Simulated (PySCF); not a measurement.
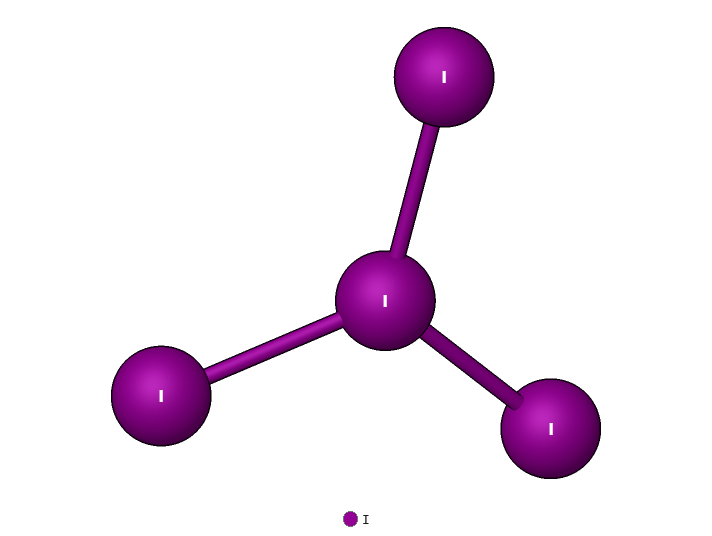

The computed structure is the end point of a PBE0/def2-SVP with core potentials optimisation. Properties computed with RKS-based PBE0, I def2-SVP with ECP28; scalar-relativistic core potentials; density fitting (PySCF 2.14.0).

Computed properties:

The species is I4.
- HOMO energy (Kohn–Sham orbital): −7.50 eV
- LUMO energy (Kohn–Sham orbital): −4.59 eV
- HOMO–LUMO gap: 2.91 eV
- mean static polarisability: 160.8 bohr³
- harmonic zero-point energy: 3.4 kJ/mol

The run warned: a mode under 25 cm-1 is near the numerical noise.

Its softest mode lies under 30 cm⁻¹, so another, bent or twisted shape can't be ruled out.

The PySCF run behind this (4 atoms in its input) took 21 s of wall time on 4 threads (processor not recorded).
